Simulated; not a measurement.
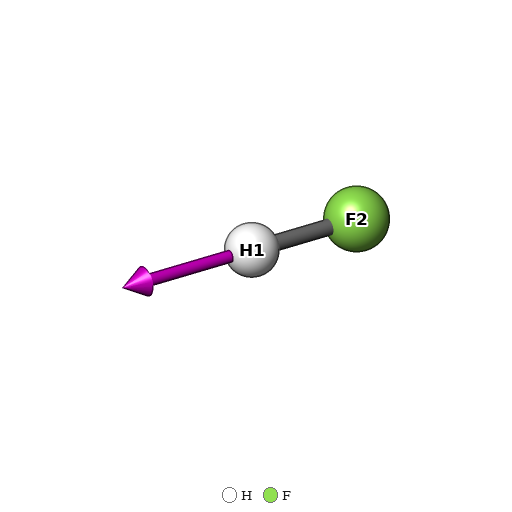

The arrows show one normal mode. Harmonic vibrations computed with RKS PBE0-D4/def2-TZVP at a stationary point of the same level.

**Describe the motion.**

Mostly F–H stretching.

**At what wavenumber does it lie?**

4154 cm⁻¹; it is mode 1 of 1 counted from the lowest.

The PBE0-D4/def2-TZVP vibrational analysis behind this (2 atoms in its input) took 0.8 s of wall time on 4 threads (processor not recorded). The program was a development build.
